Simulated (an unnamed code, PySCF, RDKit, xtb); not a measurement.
# Solving C2H8BSi+, step by step, part 3 of 3

Task: start from the formula C2H8BSi+ (charge +1), draw up candidate structures, narrow them down in stages, and characterise the one that lies lowest at 298.15 K.

xtb, the unnamed code and PySCF; isolated molecules.

### 16 Electronic excitations (TD-PBE0/def2-SVPD)

An in-house driver calls PySCF's response routines at TD-PBE0/def2-SVPD; it has no typed input.

The program printed:

```text
coarse grid: 9848 points
cycle   1  E = -394.5737563002  dE =  2.784e-01  |g| = 3.425e-01  |ddm| = 3.864e+00
cycle   2  E = -394.5768433431  dE = -3.087e-03  |g| = 3.277e-01  |ddm| = 8.993e-01
cycle   3  E = -394.6053972316  dE = -2.855e-02  |g| = 4.096e-02  |ddm| = 4.498e-01
cycle   4  E = -394.6058778880  dE = -4.807e-04  |g| = 1.344e-02  |ddm| = 9.073e-02
cycle   5  E = -394.6059305731  dE = -5.269e-05  |g| = 3.547e-03  |ddm| = 2.107e-02
cycle   6  E = -394.6059337743  dE = -3.201e-06  |g| = 6.730e-04  |ddm| = 4.538e-03
final grid: 88528 points
cycle   7  E = -394.6572013250  dE = -1.132e-05  |g| = 5.002e-03  |ddm| = 4.552e-02
cycle   8  E = -394.6572006487  dE =  6.763e-07  |g| = 5.260e-03  |ddm| = 1.164e-02
cycle   9  E = -394.6572076802  dE = -7.031e-06  |g| = 2.420e-04  |ddm| = 5.874e-03
cycle  10  E = -394.6572076966  dE = -1.636e-08  |g| = 6.708e-05  |ddm| = 4.199e-04
cycle  11  E = -394.6572076978  dE = -1.259e-09  |g| = 1.663e-05  |ddm| = 9.794e-05
cycle  12  E = -394.6572076979  dE = -8.561e-11  |g| = 3.638e-06  |ddm| = 2.838e-05
converged SCF energy = -394.6572076979

Static polarisability (au): isotropic 61.317, principal 50.384 54.807 78.761

Singlet excitations
state   eV       nm        f      main configurations
  1   6.0411    205.2   0.00006   H-2->L 0.96
  2   6.1134    202.8   0.00065   H-1->L 0.98
  3   6.1393    202.0   0.00013   H->L 0.91
  4   6.1725    200.9   0.00003   H-1->L+1 0.94
  5   6.3026    196.7   0.01312   H->L+1 0.96
  6   6.8883    180.0   0.27101   H-2->L+1 0.91
  7   7.9311    156.3   0.00002   H-3->L 0.98
  8   8.1937    151.3   0.02760   H-3->L+1 0.90

Triplet excitations (Tamm-Dancoff, eV): 5.6654 5.8035 5.9522
```

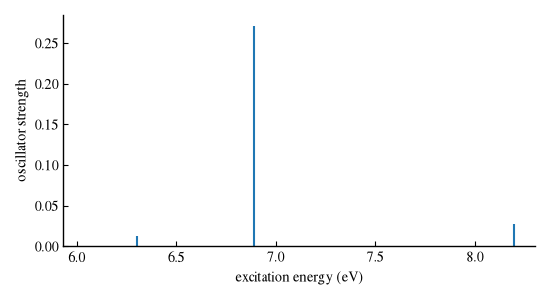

Vertical excitations as sticks.

The roots found:

```tsv
excited state	energy (eV)	strength
1	6.041	0.0001
2	6.113	0.0006
3	6.139	0.0001
4	6.173	0.0000
5	6.303	0.0131
6	6.888	0.2710
7	7.931	0.0000
8	8.194	0.0276
```

### 17 NMR shieldings (GIAO PBE0/pcSseg-1)

An in-house driver calls PySCF's response routines at GIAO PBE0/pcSseg-1; it has no typed input.

The program printed:

```text
coarse grid: 9848 points
cycle   1  E = -394.7382350915  dE =  3.022e-01  |g| = 3.542e-01  |ddm| = 2.902e+00
cycle   2  E = -394.7408990962  dE = -2.664e-03  |g| = 3.412e-01  |ddm| = 5.343e-01
cycle   3  E = -394.7704902114  dE = -2.959e-02  |g| = 3.963e-02  |ddm| = 2.640e-01
cycle   4  E = -394.7709011029  dE = -4.109e-04  |g| = 1.401e-02  |ddm| = 4.837e-02
cycle   5  E = -394.7709501961  dE = -4.909e-05  |g| = 3.561e-03  |ddm| = 1.371e-02
cycle   6  E = -394.7709532279  dE = -3.032e-06  |g| = 7.553e-04  |ddm| = 2.765e-03
final grid: 88528 points
cycle   7  E = -394.7919906773  dE = -1.160e-05  |g| = 5.242e-03  |ddm| = 1.444e-02
cycle   8  E = -394.7919901298  dE =  5.475e-07  |g| = 5.420e-03  |ddm| = 6.696e-03
cycle   9  E = -394.7919973497  dE = -7.220e-06  |g| = 2.384e-04  |ddm| = 3.465e-03
cycle  10  E = -394.7919973615  dE = -1.171e-08  |g| = 8.970e-05  |ddm| = 2.625e-04
cycle  11  E = -394.7919973636  dE = -2.169e-09  |g| = 2.052e-05  |ddm| = 8.018e-05
cycle  12  E = -394.7919973637  dE = -9.209e-11  |g| = 5.130e-06  |ddm| = 2.137e-05
converged SCF energy = -394.7919973637

GIAO shielding tensors (ppm)
atom      isotropic    diamagn.    paramagn.     s11        s22        s33       span
  0 C      174.810     267.494     -92.684    140.063    164.099    220.268     80.206
  1 C      178.786     261.150     -82.365    159.952    165.963    210.443     50.491
  2 B       -0.100     202.199    -202.298    -98.179    -95.246    193.126    291.305
  3 Si     414.782     878.224    -463.442    394.698    412.161    437.487     42.789
  4 H       28.685      30.794      -2.108     24.332     26.669     35.055     10.723
  5 H       28.686      28.076       0.610     24.334     26.670     35.054     10.720
  6 H       28.678      27.418       1.260     24.959     25.685     35.388     10.429
  7 H       28.805      28.718       0.087     25.101     26.247     35.067      9.966
  8 H       28.803      31.075      -2.271     25.093     26.249     35.068      9.975
  9 H       26.635      28.351      -1.716     23.328     25.095     31.482      8.153
 10 H       26.406      26.113       0.293     23.030     24.362     31.827      8.797
 11 H       26.635      27.630      -0.995     23.330     25.098     31.478      8.148
```

Isotropic shieldings, averaged over atoms that the bond graph makes equivalent (absolute, not shifts):

```tsv
atoms	shielding (ppm)
C1	174.8
C2	178.8
B3	-0.1
Si4	414.8
H5, H6	28.69
H7, H8, H9	28.76
H10, H11, H12	26.56
```

### 18 One electron fewer at the same geometry (PBE0/def2-TZVPD)

input.yaml

```yaml
crystal:
  periodic: [false, false, false]
  atoms:
    - {symbol: C, position_ang: [-1.343102, 0.448780, 1.302255]}
    - {symbol: C, position_ang: [1.165528, 0.913534, -0.152751]}
    - {symbol: B, position_ang: [-0.109471, 0.715434, 0.577532]}
    - {symbol: Si, position_ang: [-1.518084, -1.443391, 1.826311]}
    - {symbol: H, position_ang: [-2.221245, 0.703160, 0.674435]}
    - {symbol: H, position_ang: [-1.383752, 1.056236, 2.229281]}
    - {symbol: H, position_ang: [1.290139, 1.966067, -0.466435]}
    - {symbol: H, position_ang: [2.021280, 0.634794, 0.491803]}
    - {symbol: H, position_ang: [1.194032, 0.271628, -1.054100]}
    - {symbol: H, position_ang: [-1.500441, -2.230696, 0.568365]}
    - {symbol: H, position_ang: [-2.814735, -1.506092, 2.540868]}
    - {symbol: H, position_ang: [-0.352842, -1.748452, 2.693374]}
basis:
  gaussian: {orbitals: def2-TZVPD}
total_charge: 2
magnetization: {spin_polarized: true, initial_magnetization: 1}
hamiltonian: {xc: pbe0}
```

On the command line:

```sh
$ dft run input.yaml --threads 2 --pin off --max-ram 4350MiB --events-out events.jsonl --progress --plain --runs-dir runs
```

The program printed, shortened:

```text
Warning: RAYON_NUM_THREADS=2 ignored (pool sized by the plan → 2); use --threads N
[... 2 set-up lines as earlier in the session ...]
[...]
1217 factors; their error is unknown
[...]
mean field -10728.25080484 eV, -394.2559452083 hartree, gradient 1.7e-5 eV, S^2 0.760966; 4 other end points of the search recorded, 0 dependent functions left out
reference -10728.25083901 eV, -394.2559464639 hartree; 19, 18 occupied and 207, 208 virtual orbitals, 1217 factors
Total energy: -10728.25083901 eV, -394.2559464639 hartree
```

It took 20 s on 2 threads of Arm Neoverse V2, shared host; peak memory 0.66 GiB.

Difference from the parent: 16.57 eV.

### 19 One electron more at the same geometry (PBE0/def2-TZVPD)

input.yaml

```yaml
basis:
  gaussian: {orbitals: def2-TZVPD}
crystal:
  periodic: [false, false, false]
  atoms:
    - symbol: C
      position_ang: [-1.343102, 0.448780, 1.302255]
    - symbol: C
      position_ang: [1.165528, 0.913534, -0.152751]
    - symbol: B
      position_ang: [-0.109471, 0.715434, 0.577532]
    - symbol: Si
      position_ang: [-1.518084, -1.443391, 1.826311]
    - symbol: H
      position_ang: [-2.221245, 0.703160, 0.674435]
    - symbol: H
      position_ang: [-1.383752, 1.056236, 2.229281]
    - symbol: H
      position_ang: [1.290139, 1.966067, -0.466435]
    - symbol: H
      position_ang: [2.021280, 0.634794, 0.491803]
    - symbol: H
      position_ang: [1.194032, 0.271628, -1.054100]
    - symbol: H
      position_ang: [-1.500441, -2.230696, 0.568365]
    - symbol: H
      position_ang: [-2.814735, -1.506092, 2.540868]
    - symbol: H
      position_ang: [-0.352842, -1.748452, 2.693374]
magnetization: {spin_polarized: true, initial_magnetization: 1}
hamiltonian: {xc: pbe0}
scf: {lower_state_search: "off"}
```

On the command line:

```sh
$ dft run input.yaml --threads 2 --pin off --max-ram 4350MiB --events-out events.jsonl --progress --plain --runs-dir runs
```

The program printed, shortened:

```text
Warning: RAYON_NUM_THREADS=2 ignored (pool sized by the plan → 2); use --threads N
[... 2 set-up lines as earlier in the session ...]
[...]
1217 factors; their error is unknown
[...]
mean field -10749.90187720 eV, -395.0516074420 hartree, gradient 9.7e-6 eV, S^2 0.755617; 0 other end points of the search recorded, 0 dependent functions left out
reference -10749.90192010 eV, -395.0516090185 hartree; 20, 19 occupied and 206, 207 virtual orbitals, 1217 factors
Total energy: -10749.90192010 eV, -395.0516090185 hartree
Checks for a lower state left out: stability, starts, cluster_reference, orbital_swaps, neighbouring_geometries, increment
```

Wall time 6.9 s (2 threads of Arm Neoverse V2, shared host); peak memory 0.61 GiB.

Parent less the species with the added electron: 5.08 eV.

### 20 The triplet at the same geometry (PBE0/def2-TZVPD)

input.yaml

```yaml
crystal:
  periodic: [false, false, false]
  atoms:
    - {symbol: C, position_ang: [-1.343102, 0.448780, 1.302255]}
    - {symbol: C, position_ang: [1.165528, 0.913534, -0.152751]}
    - {symbol: B, position_ang: [-0.109471, 0.715434, 0.577532]}
    - {symbol: Si, position_ang: [-1.518084, -1.443391, 1.826311]}
    - {symbol: H, position_ang: [-2.221245, 0.703160, 0.674435]}
    - {symbol: H, position_ang: [-1.383752, 1.056236, 2.229281]}
    - {symbol: H, position_ang: [1.290139, 1.966067, -0.466435]}
    - {symbol: H, position_ang: [2.021280, 0.634794, 0.491803]}
    - {symbol: H, position_ang: [1.194032, 0.271628, -1.054100]}
    - {symbol: H, position_ang: [-1.500441, -2.230696, 0.568365]}
    - {symbol: H, position_ang: [-2.814735, -1.506092, 2.540868]}
    - {symbol: H, position_ang: [-0.352842, -1.748452, 2.693374]}
basis:
  gaussian: {orbitals: def2-TZVPD}
magnetization: {spin_polarized: true, initial_magnetization: 2}
total_charge: 1
hamiltonian: {xc: {name: PBE0}}
```

On the command line:

```sh
$ dft run input.yaml --threads 2 --pin off --max-ram 4350MiB --events-out events.jsonl --progress --plain --runs-dir runs
```

The program printed, shortened:

```text
Warning: RAYON_NUM_THREADS=2 ignored (pool sized by the plan → 2); use --threads N
[... 2 set-up lines as earlier in the session ...]
[...]
1217 factors; their error is unknown
[...]
mean field -10738.96021046 eV, -394.6495086058 hartree, gradient 8.5e-6 eV, S^2 2.007487; 6 other end points of the search recorded, 0 dependent functions left out
reference -10738.96025068 eV, -394.6495100839 hartree; 20, 18 occupied and 206, 208 virtual orbitals, 1217 factors
Total energy: -10738.96025068 eV, -394.6495100839 hartree
```

Run time: 34 s. Hardware: 2 threads of Arm Neoverse V2, shared host; peak memory 0.89 GiB.

It lies 5.87 eV above the singlet.

### 21 Summary of results

This closing draws on all 3 parts.

```
                                                     quantity                                                                                value
                                       lowest structure found                                                            C[B+]C[SiH3], singlet, Cs
                                                next finalist                        [CH3][B]1[H][SiH2][CH2]1 ‡, singlet, 7.4 kcal/mol higher in G
                    share at equilibrium, among the finalists                                                                              100.0 %
                                                       funnel  82 starts, 44 minima at GFN2-xTB, 20 screening runs, 3 rescued, 6 relaxed, 3 ranked
harmonic wavenumbers, lowest and highest (r2SCAN-D4/def2-SVP)                                                                     42 and 3119 cm⁻¹
                          rotational constants, same geometry                                                        0.4955, 0.08246, 0.07464 cm⁻¹
                                HOMO energy (PBE0/def2-TZVPD)                                                                            -14.25 eV
                                LUMO energy (PBE0/def2-TZVPD)                                                                             -6.99 eV
                              HOMO–LUMO gap (PBE0/def2-TZVPD)                                                                              7.26 eV
                        lowest excitation (TD-PBE0/def2-SVPD)                                                                  6.04 eV (f = 0.000)
                 strongest of the states computed, same level                                                                  6.89 eV (f = 0.271)
          lowest triplet excitation, same level, Tamm-Dancoff                                                                              5.67 eV
                                   vertical ionisation energy                                                                             16.57 eV
               vertical recombination energy (electron added)                                                                              5.08 eV
                                vertical triplet less singlet                                                                             +5.87 eV
```

**Reading.** `C[B+]C[SiH3]` comes out lowest. The margin of 7.4 kcal/mol over the next finalist is beyond the usual error of the last level; it says nothing of structures that weren't ranked. r2SCAN-D4/def2-SVP, relaxed, HF/def2-SVP and MP2/def2-SVP already put its bonding pattern lowest among the structures in one piece. 16 minima inside the window were never screened. The search is not exhaustive (a finite list of starts, one conformer a finalist), so a lower isomer can't be ruled out. Patterns outside the rules of the enumeration were met only by chance.

‡ marks the bonded skeleton alone, with all bonds drawn single: no Lewis structure was assigned that passes a check against the bond lengths.
